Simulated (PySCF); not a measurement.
**C₃H₁₀OSi: one change and its effect**

System: C₃H₁₀OSi, SMILES C[SiH2]CCO.
Method of the first run: GIAO PBE0/6-31G* NMR shielding, non-relativistic, gas phase (PySCF 2.14.0).

The geometry comes from this level: PBE0-D3(BJ)/def2-SVP. Text and figures count atoms from 1; the logs count them from 0 in places.

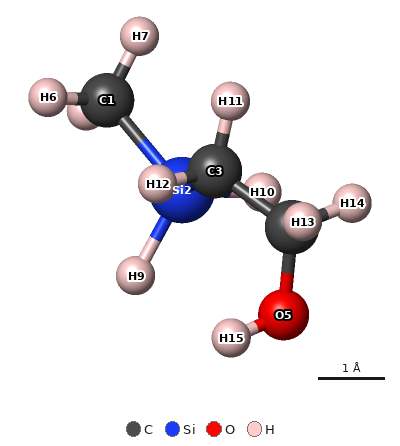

The input geometry (ball-and-stick view, seen at a tilt; atoms are numbered from 1 in the order of the input).

## The input, the first run
```
{"job": {"kind": "nmr", "xc": "PBE0", "basis": "6-31G*", "pop": true}, "charge": 0, "multiplicity": 1}
C      2.442557    -0.219447    -0.335931
Si     0.750384     0.601167    -0.417803
C     -0.606738    -0.668112    -0.043150
C     -2.000655    -0.181407    -0.420690
O     -2.251910     1.134339     0.004782
H      2.620962    -0.652197     0.661200
H      2.526869    -1.029382    -1.077318
H      3.244230     0.508087    -0.535552
H      0.709356     1.718925     0.576603
H      0.527391     1.172362    -1.783444
H     -0.377187    -1.609133    -0.572923
H     -0.559452    -0.913347     1.034463
H     -2.773150    -0.882037    -0.044010
H     -2.100272    -0.164631    -1.517772
H     -2.162253     1.161763     0.963541
```

The first line tells a small driver script what to run in PySCF; the rest is the geometry in Å.

Launched with:
```bash
OMP_NUM_THREADS=1 python <driver script> task.json out
```

Hardware: 1 CPU thread, shared host.

## Output (the first run)
```
coarse grid: 12168 points
cycle   1  E = -484.6307783391  dE =  2.104e-01  |g| = 6.624e-01  |ddm| = 3.139e+00
cycle   2  E = -484.5740231870  dE =  5.676e-02  |g| = 8.605e-01  |ddm| = 1.345e+00
cycle   3  E = -484.7234826120  dE = -1.495e-01  |g| = 7.861e-02  |ddm| = 8.265e-01
cycle   4  E = -484.7245744968  dE = -1.092e-03  |g| = 3.022e-02  |ddm| = 8.354e-02
cycle   5  E = -484.7247986754  dE = -2.242e-04  |g| = 4.014e-03  |ddm| = 3.026e-02
cycle   6  E = -484.7248027112  dE = -4.036e-06  |g| = 8.475e-04  |ddm| = 4.909e-03
final grid: 110480 points
cycle   7  E = -484.6720900768  dE = -1.530e-05  |g| = 8.356e-03  |ddm| = 1.683e-02
cycle   8  E = -484.6720791987  dE =  1.088e-05  |g| = 1.105e-02  |ddm| = 1.550e-02
cycle   9  E = -484.6721066351  dE = -2.744e-05  |g| = 8.606e-04  |ddm| = 8.913e-03
cycle  10  E = -484.6721067894  dE = -1.543e-07  |g| = 8.459e-05  |ddm| = 7.868e-04
cycle  11  E = -484.6721067910  dE = -1.586e-09  |g| = 2.258e-05  |ddm| = 1.159e-04
cycle  12  E = -484.6721067911  dE = -1.280e-10  |g| = 9.762e-06  |ddm| = 3.461e-05
converged SCF energy = -484.6721067911

GIAO shielding tensors (ppm)
atom      isotropic    diamagn.    paramagn.     s11        s22        s33       span
  0 C      199.331     250.624     -51.293    196.586    198.776    202.632      6.046
  1 Si     437.838     882.006    -444.168    410.922    439.740    462.852     51.930
  2 C      176.190     249.778     -73.588    156.024    174.312    198.235     42.211
  3 C      136.047     239.488    -103.441    109.309    129.557    169.274     59.965
  4 O      287.762     391.071    -103.309    260.504    287.422    315.359     54.855
  5 H       32.012      29.977       2.034     27.578     29.990     38.466     10.888
  6 H       31.982      29.688       2.294     27.520     29.850     38.576     11.056
  7 H       31.824      28.604       3.220     27.224     28.722     39.525     12.301
  8 H       27.559      30.535      -2.977     23.644     27.156     31.877      8.233
  9 H       27.476      30.160      -2.685     23.852     26.667     31.908      8.057
 10 H       31.380      31.098       0.281     26.807     30.429     36.902     10.095
 11 H       31.078      31.455      -0.377     27.316     30.459     35.460      8.144
 12 H       27.952      27.993      -0.041     22.732     27.900     33.223     10.491
 13 H       28.236      28.496      -0.260     24.042     28.050     32.617      8.575
 14 H       32.387      29.950       2.437     25.332     29.931     41.899     16.567
```

The input of the second run differs as follows (lines with − go, lines with + come):
```diff
-"basis": "6-31G*"
+"basis": "IGLO-III"
```

How does the second run compare with the first run?

The total energy of the second run is 78.2 kcal/mol lower, which measures the change of settings and not a stability. The HOMO goes from −7.57 to −7.86 eV. The LUMO goes from 1.73 to 0.47 eV. The dipole moment goes from 2.27 to 2.14 D. Of all shieldings, the largest change is that of Si2, by −54.9 ppm. The number of SCF iterations is the same. The basis functions go from 94 to 284.

## Output (the second run)
```
coarse grid: 12168 points
cycle   1  E = -484.6973152705  dE =  1.816e-01  |g| = 7.007e-01  |ddm| = 2.391e+00
cycle   2  E = -484.6087025583  dE =  8.861e-02  |g| = 9.877e-01  |ddm| = 1.201e+00
cycle   3  E = -484.7914018941  dE = -1.827e-01  |g| = 1.051e-01  |ddm| = 8.430e-01
cycle   4  E = -484.7930672946  dE = -1.665e-03  |g| = 4.241e-02  |ddm| = 6.832e-02
cycle   5  E = -484.7934706267  dE = -4.033e-04  |g| = 6.301e-03  |ddm| = 2.829e-02
cycle   6  E = -484.7934789935  dE = -8.367e-06  |g| = 1.169e-03  |ddm| = 4.813e-03
final grid: 110480 points
cycle   7  E = -484.7966894405  dE = -8.841e-05  |g| = 9.194e-03  |ddm| = 5.139e-02
cycle   8  E = -484.7966756777  dE =  1.376e-05  |g| = 1.230e-02  |ddm| = 1.088e-02
cycle   9  E = -484.7967065123  dE = -3.083e-05  |g| = 1.171e-03  |ddm| = 6.237e-03
cycle  10  E = -484.7967067322  dE = -2.199e-07  |g| = 3.838e-04  |ddm| = 9.011e-04
cycle  11  E = -484.7967067628  dE = -3.061e-08  |g| = 4.623e-05  |ddm| = 2.681e-04
cycle  12  E = -484.7967067633  dE = -4.102e-10  |g| = 1.730e-05  |ddm| = 3.983e-05
converged SCF energy = -484.7967067633

GIAO shielding tensors (ppm)
atom      isotropic    diamagn.    paramagn.     s11        s22        s33       span
  0 C      190.137     249.078     -58.941    187.206    189.587    193.618      6.412
  1 Si     382.954     891.305    -508.352    349.458    383.187    416.215     66.757
  2 C      162.120     253.448     -91.328    139.794    159.387    187.179     47.386
  3 C      119.452     242.330    -122.878     90.108    110.231    158.015     67.907
  4 O      276.157     381.941    -105.784    243.726    278.438    306.307     62.581
  5 H       31.341      29.476       1.866     27.202     29.229     37.593     10.392
  6 H       31.336      29.100       2.236     27.241     29.100     37.667     10.426
  7 H       31.131      27.750       3.381     26.894     28.036     38.463     11.569
  8 H       26.952      31.386      -4.433     23.304     26.669     30.884      7.580
  9 H       27.060      30.999      -3.938     23.625     26.270     31.286      7.661
 10 H       30.472      31.731      -1.259     26.173     29.479     35.764      9.592
 11 H       30.280      32.412      -2.131     26.675     29.702     34.463      7.788
 12 H       27.224      27.389      -0.165     22.016     27.345     32.311     10.294
 13 H       27.801      28.359      -0.558     23.635     27.798     31.969      8.334
 14 H       31.650      30.085       1.565     24.304     28.910     41.736     17.432
```

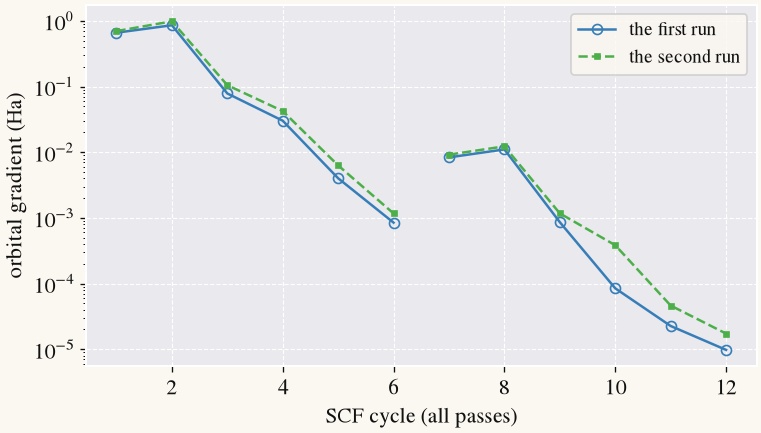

Convergence of the two runs: orbital gradient against the SCF cycle. A break in a curve parts two SCF passes (coarse and final grid). The first run takes 12 cycles in all, and the second run takes 12.

## The two runs side by side

```csv
quantity,the first run,the second run
outcome,converged,converged
total energy (hartree),−484.672107,−484.796707
HOMO (eV),−7.57,−7.86
LUMO (eV),1.73,0.47
dipole moment (D),2.27,2.14
shielding of C1 (ppm),199.3,190.1
shielding of Si2 (ppm),437.8,383.0
shielding of C3 (ppm),176.2,162.1
shielding of C4 (ppm),136.0,119.5
shielding of O5 (ppm),287.8,276.2
shielding of H11 (ppm),31.4,30.5
shielding of H12 (ppm),31.1,30.3
SCF iterations,12,12
basis functions,94,284
wall time (shared host),7.6 s,33 s
```

Hardware for the timed runs behind this: one thread of Arm Neoverse V1. The machines were shared with other jobs.
